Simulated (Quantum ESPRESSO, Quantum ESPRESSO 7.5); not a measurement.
**1T-TiS2, 1 layer against a metal electrode: a series in the charge of the slab**

Aim: how the results for 1T-TiS2, 1 layer against a metal electrode change with the charge of the slab.

Calculated with Quantum ESPRESSO 7.5; plane-wave DFT, PBE, GBRV ultrasoft pseudopotentials (geometry by pw.x at PBE-D3(BJ), GBRV ultrasoft).

**1. Set-up**

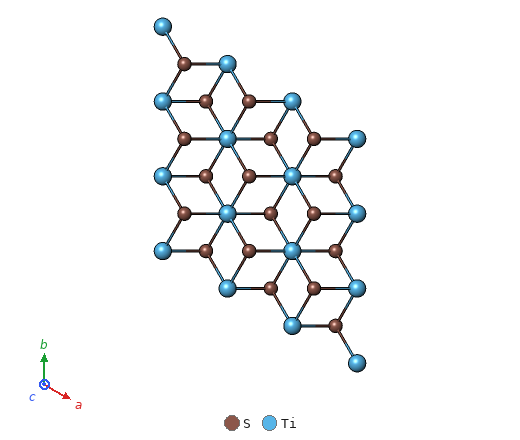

Start, viewed from above; sulfur brown, titanium blue. 3×3×1 cells are drawn. Some periodic images of atoms are drawn too.

The cell holds 3 atoms: 2 S and 1 Ti. Its edges and angles: a = 3.410 Å, b = 3.410 Å, c = 19.114 Å, α = 90.0°, β = 90.0°, γ = 120.0°. It derives from TiS2. Vacuum lies along c.

Set-up: The slab is relaxed neutral under PBE-D3(BJ), then held. ESM with bc3: vacuum below and a metal electrode about 6 Å above the top atoms. Fermi-Dirac smearing of 0.004 Ry and a dense mesh. Charges are set per cell from the starting area.

Members 2, 3, 4.5, 6, 7 and 8 took the same steps and show in the table alone.

**2. Variable-cell relaxation of the reference**

What the set-up leaves free in this member is relaxed.

The input, ref.relax.in:

```
&control
  prefix = 'ref.relax'
  outdir = './out'
  pseudo_dir = './pseudo'
  nstep = 80
  forc_conv_thr = 0.0004
  calculation = 'vc-relax'
  etot_conv_thr = 1e-06
/
&system
  ibrav = 0
  nat = 3
  ntyp = 2
  ecutwfc = 50
  ecutrho = 250
  vdw_corr = 'grimme-d3'
  dftd3_version = 4
  occupations = 'smearing'
  smearing = 'fd'
  degauss = 0.004
/
&electrons
  conv_thr = 1e-09
  mixing_beta = 0.4
  electron_maxstep = 120
  mixing_mode = 'plain'
/
&ions
/
&cell
  cell_dofree = '2Dxy'
  press_conv_thr = 0.3
/
ATOMIC_SPECIES
  S   32.0600  s_pbe_v1.4.uspp.F.UPF
  Ti  47.8670  ti_pbe_v1.4.uspp.F.UPF
CELL_PARAMETERS angstrom
  3.41000000000000 0.00000000000000 0.00000000000000
  -1.70500000000000 2.95314662690494 0.00000000000000
  0.00000000000000 0.00000000000000 19.11388289225312
ATOMIC_POSITIONS crystal
  S   0.666666666700 0.333333333300 0.418543947616
  Ti  0.000000000000 0.000000000000 0.500000000000
  S   0.333333333300 0.666666666700 0.581456052384
K_POINTS automatic
  12 12 1 0 0 0
```

Command:

```console
OMP_NUM_THREADS=1 mpirun -n 4 pw.x -nk 4 -in ref.relax.in > ref.relax.out
```

Log:

```text
Program PWSCF v.7.5 starts
[citation notice left out]

     Parallel version (MPI & OpenMP), running on       4 processor cores
     Number of MPI processes:                 4
     Threads/MPI process:                     1

     MPI processes distributed on     1 nodes
[...]
Current dimensions of program PWSCF are:
     Max number of different atomic species (ntypx) = 10
     Max number of k-points (npk) =  40000
     Max angular momentum in pseudopotentials (lmaxx) =  4
     Message from routine setup:
     using ibrav=0 with symmetry is DISCOURAGED, use correct ibrav instead

     K-points division:     npool     =       4
     Subspace diagonalization in iterative solution of the eigenvalue problem:
     a serial algorithm will be used

     G-vector sticks info
     --------------------
     sticks:   dense  smooth     PW     G-vecs:    dense   smooth      PW
     Sum         721     583    163                86653    62173   10007

     Using Slab Decomposition

     bravais-lattice index     =            0
     lattice parameter (alat)  =       6.4440  a.u.
     unit-cell volume          =    1298.9275 (a.u.)^3
     number of atoms/cell      =            3
     number of atomic types    =            2
     number of electrons       =        24.00
     number of Kohn-Sham states=           16
     kinetic-energy cutoff     =      50.0000  Ry
     charge density cutoff     =     250.0000  Ry
     scf convergence threshold =      1.0E-09
     mixing beta               =       0.4000
     number of iterations used =            8  plain     mixing
     energy convergence thresh.=      1.0E-06
     force convergence thresh. =      4.0E-04
     press convergence thresh. =      3.0E-01
     Exchange-correlation=  SLA  PW   PBX  PBC
                           (   1   4   3   4   0   0   0)
     nstep                     =           80

     celldm(1)=   6.443966  celldm(2)=   0.000000  celldm(3)=   0.000000
     celldm(4)=   0.000000  celldm(5)=   0.000000  celldm(6)=   0.000000

     crystal axes: (cart. coord. in units of alat)
               a(1) = (   1.000000   0.000000   0.000000 )
               a(2) = (  -0.500000   0.866025   0.000000 )
               a(3) = (   0.000000   0.000000   5.605244 )

     reciprocal axes: (cart. coord. in units 2 pi/alat)
               b(1) = (  1.000000  0.577350 -0.000000 )
               b(2) = (  0.000000  1.154701  0.000000 )
               b(3) = (  0.000000 -0.000000  0.178404 )

     PseudoPot. # 1 for S  read from file:
     ./pseudo/s_pbe_v1.4.uspp.F.UPF
     Pseudo is Ultrasoft + core correction, Zval =  6.0
     Generated by new atomic code, or converted to UPF format
     Using radial grid of  907 points,  6 beta functions with:
                l(1) =   0
                l(2) =   0
                l(3) =   1
                l(4) =   1
                l(5) =   2
                l(6) =   2
     Q(r) pseudized with  8 coefficients,  rinner =    1.300   1.300   1.300
                                                       1.300   1.300

     PseudoPot. # 2 for Ti read from file:
     ./pseudo/ti_pbe_v1.4.uspp.F.UPF
     Pseudo is Ultrasoft + core correction, Zval = 12.0
     Generated by new atomic code, or converted to UPF format
     Using radial grid of  851 points,  6 beta functions with:
                l(1) =   0
                l(2) =   0
                l(3) =   1
                l(4) =   1
                l(5) =   2
                l(6) =   2
     Q(r) pseudized with  6 coefficients,  rinner =    1.000   1.000   1.000
                                                       1.000   1.000

     atomic species   valence    mass     pseudopotential
     S                 6.00    32.06000     S ( 1.00)
     Ti               12.00    47.86700     Ti( 1.00)

     12 Sym. Ops., with inversion, found

   Cartesian axes

     site n.     atom                  positions (alat units)
         1        S      tau(   1) = (   0.5000000   0.2886751   2.3460411  )
         2        Ti     tau(   2) = (   0.0000000   0.0000000   2.8026221  )
         3        S      tau(   3) = (  -0.0000000   0.5773503   3.2592032  )

     --------------------------------------------
     DFT-D3 Dispersion Correction (3-body terms):
     --------------------------------------------
       Reference C6 values for interpolation:

         atom   Coordination number   C6
         S          0.000           268.01
         S          0.995           261.99
         S          1.990           251.62
         Ti         0.000          2723.84
         Ti         1.830           604.00
         Ti         3.868           643.18

       Values used:

         atom   Coordination number  R0_AB[au]  C6      C8
         S          3.172            3.128    251.62  12327.26
         Ti         7.742            3.557    643.18  76289.64
         S          3.172            3.128    251.62  12327.26

         Molecular C6 ( Ry / a.u.^6 ) =      3232.09

     number of k points=    19  Fermi-Dirac smearing, width (Ry)=  0.0040
                       cart. coord. in units 2pi/alat
        k(    1) = (   0.0000000   0.0000000   0.0000000), wk =   0.0138889
        k(    2) = (   0.0000000   0.0962250   0.0000000), wk =   0.0833333
        k(    3) = (   0.0000000   0.1924501   0.0000000), wk =   0.0833333
        k(    4) = (   0.0000000   0.2886751   0.0000000), wk =   0.0833333
        k(    5) = (   0.0000000   0.3849002   0.0000000), wk =   0.0833333
        k(    6) = (   0.0000000   0.4811252   0.0000000), wk =   0.0833333
        k(    7) = (   0.0000000  -0.5773503   0.0000000), wk =   0.0416667
        k(    8) = (   0.0833333   0.1443376   0.0000000), wk =   0.0833333
        k(    9) = (   0.0833333   0.2405626   0.0000000), wk =   0.1666667
        k(   10) = (   0.0833333   0.3367877   0.0000000), wk =   0.1666667
[...]
k(   19) = (   0.3333333   0.5773503   0.0000000), wk =   0.0277778

     Dense  grid:    86653 G-vectors     FFT dimensions: (  36,  36, 192)

     Smooth grid:    62173 G-vectors     FFT dimensions: (  30,  30, 180)

     Estimated max dynamical RAM per process >     145.34 MB

     Estimated total dynamical RAM >     517.89 MB

     Check: negative core charge=   -0.000001

     Initial potential from superposition of free atoms

     starting charge      22.9999, renormalised to      24.0000

     negative rho (up, down):  1.854E-03 0.000E+00
     Starting wfcs are   18 randomized atomic wfcs

     total cpu time spent up to now is        3.0 secs

     per-process dynamical memory:    78.4 Mb

[...]
new trust radius        =       0.0671262421 bohr
     new conv_thr            =       0.0000000010 Ry

     new unit-cell volume =   1278.73531 a.u.^3 (   189.48902 Ang^3 )
     density =      0.98137 g/cm^3

CELL_PARAMETERS (angstrom)
   3.383391478   0.000000000   0.000000000
  -1.691695739   2.930102971   0.000000000
   0.000000000   0.000000000  19.113882892

ATOMIC_POSITIONS (crystal)
S                0.6666666667        0.3333333333        0.4220918459
Ti               0.0000000000        0.0000000000        0.5000000000
S                0.3333333333        0.6666666667        0.5779081541

[...]
NEW-OLD atomic charge density approx. for the potential
     New effective cutoffs (rho, wfc):  253.86   50.78

     Check: negative core charge=   -0.000001

     negative rho (up, down):  1.766E-03 0.000E+00

     total cpu time spent up to now is       35.4 secs

     per-process dynamical memory:    84.5 Mb

     Self-consistent Calculation

     iteration #  1     ecut=    50.00 Ry     beta= 0.40
     Davidson diagonalization with overlap
     ethr =  1.00E-06,  avg # of iterations =  8.6

     negative rho (up, down):  1.757E-03 0.000E+00

     total cpu time spent up to now is       37.5 secs

     total energy              =    -167.78918348 Ry
     estimated scf accuracy    <       0.00174485 Ry

[...]
iteration #  8     ecut=    50.00 Ry     beta= 0.40
[...]
negative rho (up, down):  1.756E-03 0.000E+00

[...]
End of self-consistent calculation

[...]
the Fermi energy is    -1.7301 ev

!    total energy              =    -167.78996158 Ry
     estimated scf accuracy    <          9.6E-11 Ry
     smearing contrib. (-TS)   =      -0.00036386 Ry
     internal energy E=F+TS    =    -167.78959772 Ry

     The total energy is F=E-TS. E is the sum of the following terms:
     one-electron contribution =    -814.37536422 Ry
     hartree contribution      =     406.87458351 Ry
     xc contribution           =     -34.84184728 Ry
     ewald contribution        =     274.61253491 Ry
     DFT-D3 Dispersion         =      -0.05950464 Ry

     convergence has been achieved in   8 iterations

     negative rho (up, down):  1.756E-03 0.000E+00

     Forces acting on atoms (cartesian axes, Ry/au):

     atom    1 type  1   force =     0.00000000    0.00000000    0.02972979
     atom    2 type  2   force =    -0.00000000    0.00000000    0.00000000
     atom    3 type  1   force =     0.00000000    0.00000000   -0.02972979

     Total force =     0.042044     Total SCF correction =     0.000014

     Computing stress (Cartesian axis) and pressure

     negative rho (up, down):  1.756E-03 0.000E+00
          total   stress  (Ry/bohr**3)                   (kbar)     P=      -13.38
  -0.00007091   0.00000000   0.00000000          -10.43        0.00        0.00
   0.00000000  -0.00007091   0.00000000            0.00      -10.43        0.00
   0.00000000   0.00000000  -0.00013111            0.00        0.00      -19.29

     Energy error            =      6.1E-03 Ry
     Gradient error          =      3.0E-02 Ry/Bohr
     Cell gradient error     =      1.0E+01 kbar

     number of scf cycles    =   3
     number of bfgs steps    =   2

     enthalpy           old  =    -167.7838221313 Ry
     enthalpy           new  =    -167.7899615784 Ry

     CASE: enthalpy          _new < enthalpy          _old

     new trust radius        =       0.1006893632 bohr
     new conv_thr            =       0.0000000007 Ry

     new unit-cell volume =   1263.30262 a.u.^3 (   187.20213 Ang^3 )
     density =      0.99336 g/cm^3

CELL_PARAMETERS (angstrom)
   3.362912914   0.000000000   0.000000000
  -1.681456457   2.912368014   0.000000000
   0.000000000   0.000000000  19.113882892

ATOMIC_POSITIONS (crystal)
S                0.6666666667        0.3333333333        0.4248794802
Ti              -0.0000000000        0.0000000000        0.5000000000
S                0.3333333333        0.6666666667        0.5751205198

[...]
NEW-OLD atomic charge density approx. for the potential
     New effective cutoffs (rho, wfc):  256.94   51.40

     Check: negative core charge=   -0.000001

     negative rho (up, down):  1.713E-03 0.000E+00

     total cpu time spent up to now is       49.1 secs

     per-process dynamical memory:    84.5 Mb

[...]
!    total energy              =    -167.79364456 Ry
[...]
Total force =     0.001374     Total SCF correction =     0.000016
[...]
number of bfgs steps    =   3
[...]
new trust radius        =       0.0022216237 bohr
[...]
!    total energy              =    -167.79364841 Ry
[...]
Total force =     0.000596     Total SCF correction =     0.000006
[...]
number of bfgs steps    =   4
[...]
new trust radius        =       0.0024437861 bohr
[...]
!    total energy              =    -167.79365376 Ry
[...]
Total force =     0.000036     Total SCF correction =     0.000008
[...]
number of bfgs steps    =   5
[...]
new trust radius        =       0.0036656792 bohr
[...]
!    total energy              =    -167.79365987 Ry
[...]
Total force =     0.000422     Total SCF correction =     0.000005
[...]
number of bfgs steps    =   6
[...]
new trust radius        =       0.0054985187 bohr
[...]
!    total energy              =    -167.79366507 Ry
[...]
Total force =     0.000486     Total SCF correction =     0.000007
[...]
number of bfgs steps    =   7
[...]
new trust radius        =       0.0028551000 bohr
[...]
!    total energy              =    -167.79366615 Ry
[...]
Total force =     0.000215     Total SCF correction =     0.000003
[...]
number of bfgs steps    =   8
[...]
new trust radius        =       0.0003763534 bohr
[...]
!    total energy              =    -167.79366623 Ry
[...]
Total force =     0.000058     Total SCF correction =     0.000001
[...]
Self-consistent Calculation

     iteration #  1     ecut=    50.00 Ry     beta= 0.40
     Davidson diagonalization with overlap
     ethr =  1.00E-06,  avg # of iterations = 15.4

     negative rho (up, down):  1.781E-03 0.000E+00

     total cpu time spent up to now is      141.4 secs

     total energy              =    -167.73933756 Ry
     estimated scf accuracy    <       0.25971100 Ry

[...]
iteration # 16     ecut=    50.00 Ry     beta= 0.40
[...]
negative rho (up, down):  1.820E-03 0.000E+00

[...]
End of self-consistent calculation

          k = 0.0000 0.0000 0.0000 (  7563 PWs)   bands (ev):

   -59.2232 -35.4601 -35.4033 -35.4033 -15.2515 -14.0314  -6.3018  -4.3255
    -4.3255  -3.1179  -1.5137  -1.5137  -1.1162  -1.1162  -0.5437   2.0875

          k =-0.0000 0.0974 0.0000 (  7571 PWs)   bands (ev):

   -59.2222 -35.4581 -35.4132 -35.4056 -15.1673 -14.0024  -6.2053  -4.6085
    -4.2968  -2.8917  -2.2458  -1.9341  -0.9487  -0.7124  -0.3624   1.7863

          k =-0.0000 0.1947 0.0000 (  7543 PWs)   bands (ev):

   -59.2196 -35.4528 -35.4401 -35.4117 -14.9264 -13.9214  -5.9317  -5.0995
    -4.2317  -3.4028  -2.6323  -2.4276  -1.0324  -0.2841  -0.0619   1.3610

          k =-0.0000 0.2921 0.0000 (  7566 PWs)   bands (ev):

   -59.2161 -35.4769 -35.4452 -35.4200 -14.5670 -13.8058  -5.6277  -5.4640
    -4.5456  -4.1899  -2.7731  -2.7191  -1.2324  -0.0571   0.15
[key lines of the parts left out:]
total energy              =    -167.79366418 Ry
the Fermi energy is    -1.6327 ev
convergence has been achieved in   6 iterations
```

Elapsed: 2.7 min, on 4 MPI ranks of AMD EPYC 9R14 (Zen 4), shared host; peak memory 0.75 GiB.

The steps of the relaxation:

```csv
step,energy less that of the first step (eV),largest force (eV/Å),volume (Å³)
1,0.0000,1.5690,192.48
2,-0.1071,1.2043,191.05
3,-0.1906,0.7644,189.49
4,-0.2407,0.0250,187.20
5,-0.2408,0.0108,187.22
6,-0.2409,0.0007,187.33
7,-0.2409,0.0077,187.52
8,-0.2410,0.0088,187.81
9,-0.2410,0.0039,187.97
10,-0.2410,0.0011,187.97
11,-0.2410,0.0011,187.97
```

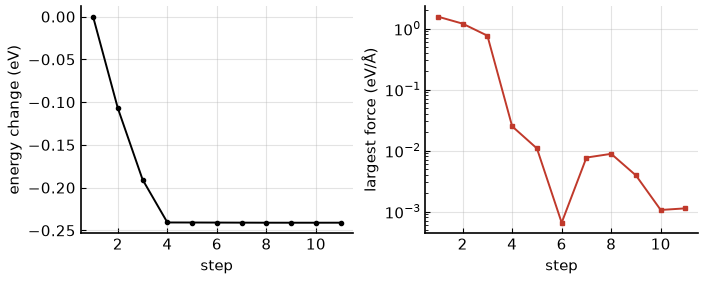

Energy and largest force along the relaxation.

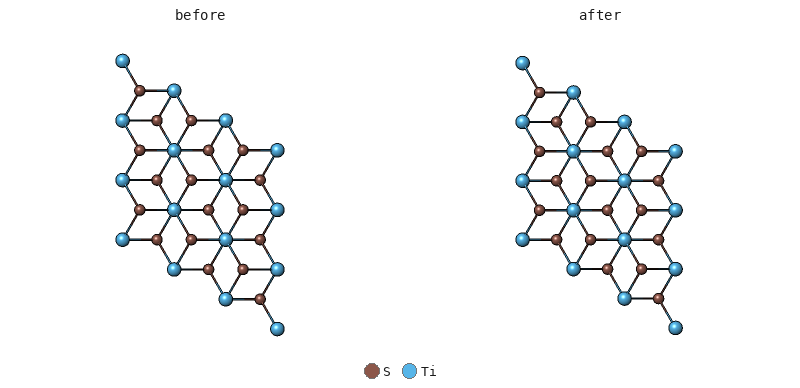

The structure before and after the relaxation, drawn at the same scale.

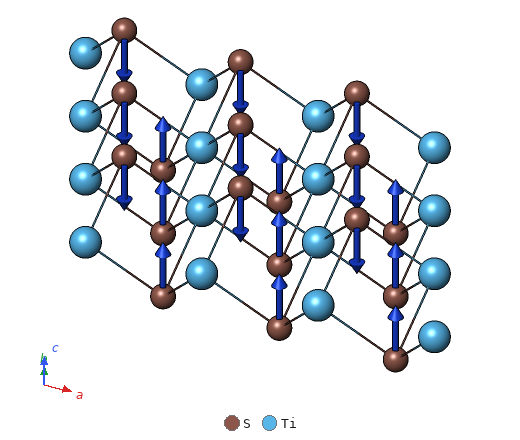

Displacements in the relaxation, exaggerated, measured against the changing cell; the longest in the cell stands for 0.13 Å. 3×3×1 cells are drawn. Some periodic images of atoms are drawn too.

```csv
cell as run,before,after,change
a (Å),3.410,3.370,-1.2 %
b (Å),3.410,3.370,-1.2 %
```

The atoms that moved most (Å, along periodic axes as changes of fractional coordinates times the final cell, across vacuum about the mean position):

```csv
atom,dx,dy,dz,length
S1,0.000,0.000,0.126,0.126
S3,0.000,0.000,-0.126,0.126
```

Final coordinates:

```
CELL_PARAMETERS angstrom
3.36982 0.00000 0.00000
-1.68491 2.91835 0.00000
0.00000 0.00000 19.11388
ATOMIC_POSITIONS crystal
S 0.66667 0.33333 0.42513
Ti 0.00000 0.00000 0.50000
S 0.33333 0.66667 0.57487
```

 The last row is no step: it is a fresh SCF in the final cell with a new plane-wave basis, +0 meV from the row before.

Numbers from this step:

```
free energy             : -2282.9491 eV
energy at zero smearing : -2282.9469 eV
Fermi energy            : -1.633 eV
```

(Continued in part 2 of 3.)

[Logs are printed without paths, hosts, clocks, repeated set-up lines and the standing remarks that a program may print on its own settings, such as how far it seeks lower states.]

[Hosts, paths, dates, database ids (printed as entryN), source tags and the programs' standing remarks are cut or masked in the printed files.]

[Maps of the electrostatic potential energy from the unnamed code leave out the sawtooth potential of an applied field or a dipole correction, so their vacuum need not be flat; planar profiles and work functions include it.]
